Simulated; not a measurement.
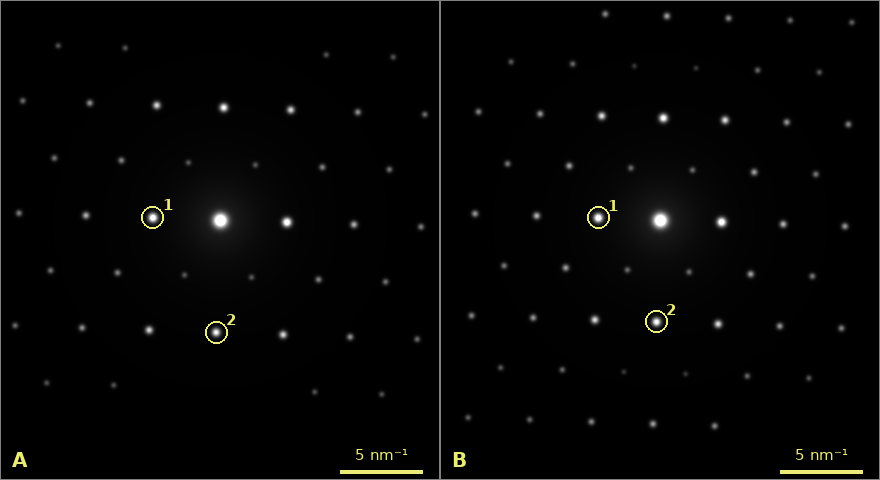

Kinematic electron diffraction patterns (120 kV, B = 0.5 Å², same scale) along [111] of the run's own cell, for the start and the end of one relaxation of TaCuO2 with the program, DFT, PAW plane waves, pbe, spin-orbit. k mesh 7×7×7. The start is a generated model structure, and the relaxation ends in the nearest stationary point of its symmetry, not necessarily the ground state. Spot 1 is -1 0 1 and spot 2 is 1 -2 1 in both.

Start structure:

```yaml
crystal:
  lattice:
    - [3.19531, 0.00000, 0.00000]
    - [-1.59765, 2.76722, 0.00000]
    - [0.00000, -1.84481, 5.92259]
  atoms:
    - { symbol: Ta, position: [0.50000, 0.00000, 0.50000] }
    - { symbol: Cu, position: [0.00000, 0.00000, 0.00000] }
    - { symbol: O, position: [0.11900, 0.23800, 0.35700] }
    - { symbol: O, position: [0.88100, 0.76200, 0.64300] }
```

Which pattern belongs to the start structure, and which to the relaxed one?

Answer. B is the start: its cell gives d(1) = 2.642 Å, d(2) = 1.598 Å and an angle of 90.0°. A is the relaxed structure, with d(1) = 2.431 Å (-8.0 %), d(2) = 1.449 Å (-9.3 %) and 90.0°.

Name reflections whose intensity changes strongly on relaxation.

Answer. 1 1 -2 goes from 9.6 to 4.9 % of the strongest spot.

What did the relaxation do to the structure and the energy?

Answer. The volume changed by -9.8 % to 11.81 Å³ an atom; with the mean shift removed, the atoms moved by up to 0.42 Å relative to the cell; the space group stayed R-3m (No. 166); the free energy fell by 330 meV an atom. Relaxed cell: a = 2.898 Å, b = 2.898 Å, c = 6.706 Å, α = 102.48°, β = 90.00°, γ = 120.00°.

Time and hardware: the run behind this (4 atoms in its input) took 2.5 min of wall time on 2 threads of Arm Neoverse V2, with a peak memory of 0.64 GiB. Command: `dft run input.yaml --threads 2 --pin off --max-ram 2560MiB --backend cpu --events-out ev --progress --plain --runs-dir out`. The host was shared with other jobs. The program was a development build.
